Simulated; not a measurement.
# Hf2N: one candidate of a structure search, part 2 of 2

Where does this trial cell of Hf2N go when cell and atoms are let free?

DFT PBE, scalar-relativistic, plane waves, PAW. The steps go on from the part before.

## 4. Full relaxation

The end of the coarse run is made exact in the group found at a tolerance of 0.06 Å and reduced to its primitive cell.

Contents of input.yaml:

```yaml
crystal:
  lattice:
    - [0.0, 3.0865151346, 3.0865151346]
    - [3.0865151346, 0.0, 3.0865151346]
    - [3.0865151346, 3.0865151346, 0.0]
  atoms:
    - { symbol: Hf, position: [0.75, 0.75, 0.75] }
    - { symbol: Hf, position: [0.0, 0.0, 0.0] }
    - { symbol: "N", position: [0.25, 0.25, 0.25] }
basis:
  ecutwfc: 420
kpoints:
  mp_grid: { grid: [14, 14, 14] }
hamiltonian:
  xc: pbe
scf:
  occupations: { method: gaussian, width: 0.1 }
output:
  forces: true
  stress: true
  eigenvalues: true
  write_density: true
  write_potential: true
  elf: true
  volumetric_format: npy
relax:
  adjacent_minimum: "off"
  f_tol: 0.01
  max_steps: 80
  cell: { stress_tol: 0.05 }
```

Started as:

```console
$ dft run input.yaml --threads 1 --pin off --max-ram 2048MiB --backend cpu --events-out ev --progress --plain --runs-dir out
```

What it wrote, cut to the lines that bear on the results:

```text
Warning: RAYON_NUM_THREADS=1 ignored (pool sized by the plan → 1); use --threads N
[...]
Pseudopotentials: kind: paw
Pseudopotential: Hf, paw, valence charge 26, recommended cutoff 420 eV (normal), Hf.paw
Pseudopotential: N, paw, valence charge 5, recommended cutoff 420 eV (normal), N.paw
Functional definition: PBE
[...]
Crystal: 3 atoms, lattice volume = 58.808 Å³
Basis set: ecut = 420 eV, 1139 PW (Γ), exchange–correlation on 60×60×60 points (8 copies of the dense FFT grid, shifted against one another)
Bands: 35, of which v1, the nominal top of the filled ones, is band 29 counted from 1 (28 counted from 0)
Symmetry: 24 space group operations
Space group: F-43m (ITA 216), of the structure as read, at distance tolerance 3.9e-5 Å
k-points: 104 of 2744 (time reversal used)
[...]
--- Forces (eV/Å), atoms counted from 1 ---
  atom   1  Hf    -0.00000000     0.00000000    -0.00000000
  atom   2  Hf     0.00000000    -0.00000000     0.00000000
  atom   3  N     -0.00000000    -0.00000000    -0.00000000
[...]
--- Stress (GPa, compression-positive) ---
        0.033630      -0.000000       0.000000
        0.000000       0.033630      -0.000000
        0.000000      -0.000000       0.033630
  P = ⅓ Tr σ = 0.0336 GPa (0.336 kbar)
--- Band table (eV; the first three rows and the last of 104) ---
[...]
--- Relaxed structure (1 steps of the walk, 1 accepted, 1 SCFs on fresh bases) ---
  F+E_penalty+E_count = -31820.52544294 eV   max|allowed force component| = 1.912e-16 eV/Å   (the final SCF, on the basis selected at the relaxed cell)
  cell:  # Å, volume = 58.8078 Å³
    - [0.0, 3.0865151346, 3.0865151346]
    - [3.0865151346, 0.0, 3.0865151346]
    - [3.0865151346, 3.0865151346, 0.0]
  atoms:
    - { symbol: Hf, position: [0.7500000000000001, 0.7500000000000001, 0.7500000000000001] }
    - { symbol: Hf, position: [0.0, 0.0, 0.0] }
    - { symbol: N, position: [0.25, 0.25, 0.25] }
```

Run time: 67 s. Hardware: 1 thread of Arm Neoverse V1, shared host; peak memory 0.48 GiB.

Step by step:

| step | energy from step 1 (eV/cell) | largest force component (eV/Å) | pressure (GPa) | volume (Å³) |
| --- | --- | --- | --- | --- |
| 1 | 0.0000 | 0.0000 | 0.03 | 58.81 |
| 2 | 0.0000 | 0.0000 | 0.03 | 58.81 |

Step 1 is the start. Step 2 repeats the geometry before it on a plane-wave basis chosen anew for that cell, so its energy need not be comparable with the rows above.

Lengths and angles in the start's conventional setting:

|  | before | after | change |
| --- | --- | --- | --- |
| a (Å) | 6.173 | 6.173 | 0.0 % |
| b (Å) | 6.173 | 6.173 | 0.0 % |
| c (Å) | 6.173 | 6.173 | 0.0 % |
| volume (Å³/atom) | 19.60 | 19.60 | 0.0 % |
| shortest distance (Å) | 2.673 | 2.673 | 0.0 % |
| space group (0.01 Å) | F-43m | F-43m | same |

Forces and stress were held to the start's 24 operations: a distortion of lower symmetry was not tested.

Axes a, b and c in the maps are those of this run's conventional cell (a, b, c = 6.173, 6.173, 6.173 Å).

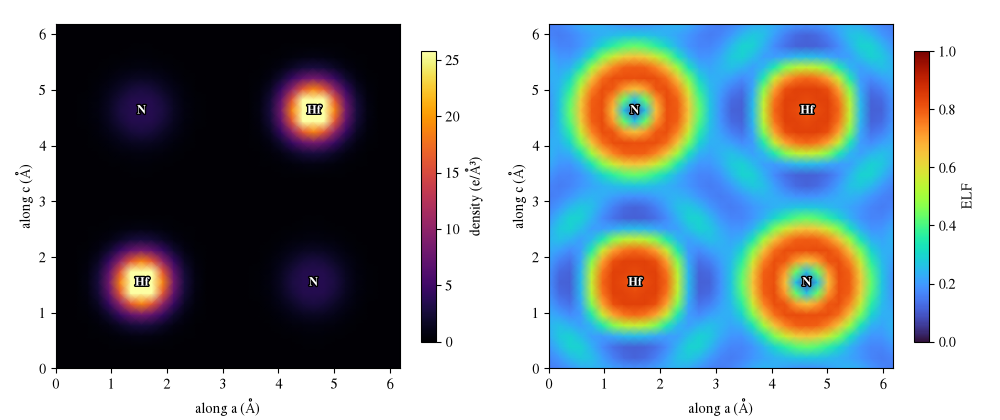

Density (left) and ELF (right) in a lattice plane of the grid's cell (edges 6.17 and 6.17 Å, at 0.250 of the third edge), which holds Hf and N. Only atoms in the plane are labelled; the density scale stops at 25.76 e/Å³. Both are smooth fields of the valence electrons: close to the nuclei they are not physical.

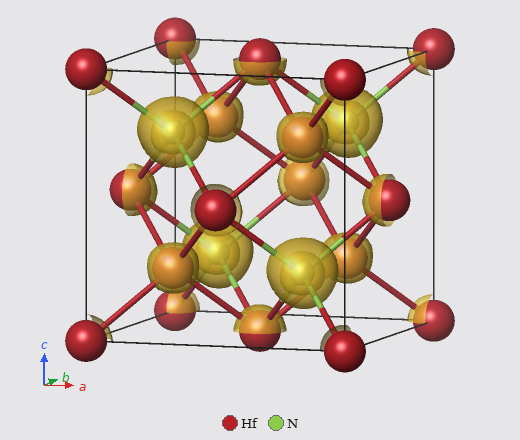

Surface of ELF = 0.78, drawn in one cell.

Outside the cores ELF peaks at 0.84 in the shell around N, 0.7 Å from N.

## 5. Changed: ecutrho_ratio 9, occupations.method methfessel_paxton, occupations.width 0.05

Contents of input.yaml:

```yaml
crystal:
  lattice:
    - [0.0, 3.0865151346, 3.0865151346]
    - [3.0865151346, 0.0, 3.0865151346]
    - [3.0865151346, 3.0865151346, 0.0]
  atoms:
    - { symbol: Hf, position: [0.75, 0.75, 0.75] }
    - { symbol: Hf, position: [0.0, 0.0, 0.0] }
    - { symbol: "N", position: [0.25, 0.25, 0.25] }
basis:
  ecutwfc: 420
  ecutrho_ratio: 9
kpoints:
  mp_grid: { grid: [14, 14, 14] }
hamiltonian:
  xc: pbe
scf:
  occupations: { method: methfessel_paxton, width: 0.05 }
output:
  forces: true
  eigenvalues: true
  stress: true
```

Started as:

```console
$ dft run input.yaml --threads 1 --pin off --max-ram 2048MiB --backend cpu --events-out ev --progress --plain --runs-dir out
```

What it wrote, cut to the lines that bear on the results:

```text
Warning: RAYON_NUM_THREADS=1 ignored (pool sized by the plan → 1); use --threads N
[...]
Pseudopotentials: kind: paw
Pseudopotential: Hf, paw, valence charge 26, recommended cutoff 420 eV (normal), Hf.paw
Pseudopotential: N, paw, valence charge 5, recommended cutoff 420 eV (normal), N.paw
Functional definition: PBE
[...]
Crystal: 3 atoms, lattice volume = 58.808 Å³
Basis set: ecut = 420 eV, 1139 PW (Γ), exchange–correlation on 90×90×90 points (8 copies of the dense FFT grid, shifted against one another)
Bands: 35, of which v1, the nominal top of the filled ones, is band 29 counted from 1 (28 counted from 0)
Symmetry: 24 space group operations
Space group: F-43m (ITA 216), of the structure as read, at distance tolerance 3.9e-5 Å
k-points: 104 of 2744 (time reversal used)
[...]
SCF converged after 9 iterations
Stability not checked: this state was not tested for a lower state beside it, because cold or Methfessel-Paxton smearing, or corrected tetrahedra, fill the levels in a way that the test cannot read (fill_not_monotonic; see scf.lower_state_search)
Free energy (F): -31820.510395 eV
[...]
E sigma→0 (E₀):  -31820.510304 eV
Entropy (-TS):   -0.000364 eV (-0.121 meV/atom)
Fermi energy:    15.550900 eV
[...]
--- Forces (eV/Å), atoms counted from 1 ---
  atom   1  Hf    -0.00000000     0.00000000    -0.00000000
  atom   2  Hf     0.00000000    -0.00000000     0.00000000
  atom   3  N     -0.00000000    -0.00000000     0.00000000
[...]
--- Stress (GPa, compression-positive) ---
       -0.039517      -0.000000       0.000000
        0.000000      -0.039517      -0.000000
        0.000000      -0.000000      -0.039517
  P = ⅓ Tr σ = -0.0395 GPa (-0.395 kbar)
--- Band table (eV; the first three rows and the last of 104) ---
[...]
```

Run time: 25 s. Hardware: 1 thread of Arm Neoverse V1, shared host; peak memory 0.52 GiB.

```tsv
run	ending	energy change	pressure (GPa)	gap (eV)	force (eV/Å)	cycles	time
step 4	converged	0	0.0	0.00	0.00	-	67 s
variant	converged	+0.2 meV/atom (σ→0)	0.0	0.00	0.00	9	25 s
```

Changing the numerical grids and smearing hardly moves the energy: +0.2 meV/atom.

## 6. What came out

This closing draws on all 2 parts. Changes of volume or cell count from the first structure of part 1.

```
                                                              quantity                                                                      value
                                symmetry at the end (tolerance 0.05 Å)                                                space group F-43m (No. 216)
                                                     conventional cell  a = 6.173 Å, b = 6.173 Å, c = 6.173 Å, α = 90.00°, β = 90.00°, γ = 90.00°
                                                                volume                                                              19.60 Å³/atom
energy over the elements (uncorrected; H, N, O, F and Cl as molecules)                                                              +2.07 eV/atom
                                                       gap on the mesh                                                               none (metal)
```

**Reading.** The space group F-43m (No. 216) is kept, and the volume per atom grows by 2.5 % from the first guess. With a positive formation energy it can't be a ground state. No finished test with a distortion of lower symmetry is shown, so the end may be a saddle point. Spin-orbit coupling is left out for Hf. The final runs have no spin polarisation, so no magnetic state was tried and one may lie lower.
